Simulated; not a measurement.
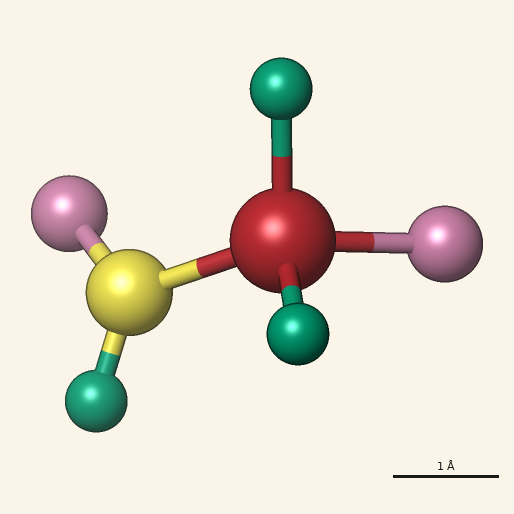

A ball-and-stick model of a molecule. Colours: fluorine pink, carbon yellow, silicon red, hydrogen teal.

Charge −1, singlet. The computed structure is the end point of a PBE0-D4/def2-TZVPD optimisation. No frequency run is at hand to confirm it as a minimum.

Question: Which formula does it have?

Answer: CH₃F₂Si⁻, 7 atoms: 1 carbon, 3 hydrogen, 2 fluorine and 1 silicon.

Question: Count the bonded pairs by element.

Answer: 2 Si–H, 1 C–F, 1 C–Si, 1 C–H, 1 F–Si. Sticks follow a distance rule.

Question: Which point group does it belong to?

Answer: C1.

Run time: the PBE0-D4/def2-TZVPD run behind this (7 atoms in its input) needed 40 s of wall time on 2 threads of Arm Neoverse V1. The host was shared, so the time is rough. The program was a development build.
